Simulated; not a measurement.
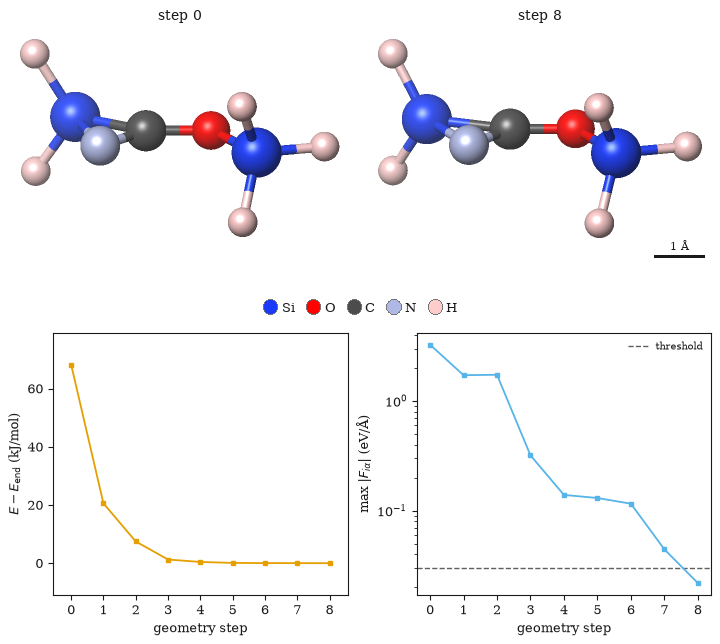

First and last geometry of a relaxation of CH$_{5}$NOSi$_{2}$ (coarse preliminary run), with the history of the run. A ball-and-stick model, seen at a tilt.

The start comes from a force field.

Computed with RKS PBE-D4/def2-SVP.

The input:
```yaml
crystal:
  periodic: [false, false, false]
  atoms:
    - {symbol: Si, position_ang: [-1.192900, -1.624900, -0.256400]}
    - {symbol: O, position_ang: [0.114000, -0.910200, 0.400400]}
    - {symbol: C, position_ang: [0.446400, 0.349100, 0.182300]}
    - {symbol: N, position_ang: [0.071300, 1.321000, -0.472500]}
    - {symbol: Si, position_ang: [1.624700, 1.578000, 0.502600]}
    - {symbol: H, position_ang: [-2.465100, -0.876800, 0.214100]}
    - {symbol: H, position_ang: [-1.123800, -1.590200, -1.745900]}
    - {symbol: H, position_ang: [-1.284700, -2.976500, 0.173700]}
    - {symbol: H, position_ang: [1.284400, 2.700600, 1.503000]}
    - {symbol: H, position_ang: [2.608800, 1.978900, -0.498500]}
basis:
  gaussian: {orbitals: def2-SVP}
hamiltonian: {xc: pbe, dispersion: d4}
relax: {f_tol: 0.03, max_steps: 200}
```

Run as
```bash
dft run in.yaml --threads 4 --pin off --events-out ev --progress --plain --max-ram 10444MiB
```

**Did the run converge, and what did it change?**

It converged. The largest move after the best rigid fit is that of Si5, 0.27 Å. Largest moves by element: Si 0.27 Å, N 0.19 Å, C 0.16 Å, O 0.15 Å, H 0.11 Å. Near-neighbour distances that change, for instance: Si1–O2 1.628 → 1.745 Å, Si1–H8 1.421 → 1.496 Å, C3–Si5 1.732 → 1.804 Å, C3–N4 1.230 → 1.294 Å. Among the angles between lasting bonds that change: N4–Si5–H10 104.0° → 118.4°, O2–C3–Si5 144.8° → 158.8°, N4–Si5–H9 104.9° → 118.4°. The energy falls by 68.3 kJ/mol in 8 geometry steps. The largest force component goes from 3.3 to 0.022 eV/Å. Cost: 13 s on 4 threads of Arm Neoverse V1, with other jobs on the host.

```
step  E − E(0), kJ/mol  largest force component, eV/Å
   0              0.00                         3.2562
   1            -47.70                         1.7156
   2            -60.79                         1.7306
   3            -67.01                         0.3184
   4            -67.84                         0.1388
   5            -68.17                         0.1301
   6            -68.23                         0.1154
   7            -68.25                         0.0443
   8            -68.26                         0.0218
```
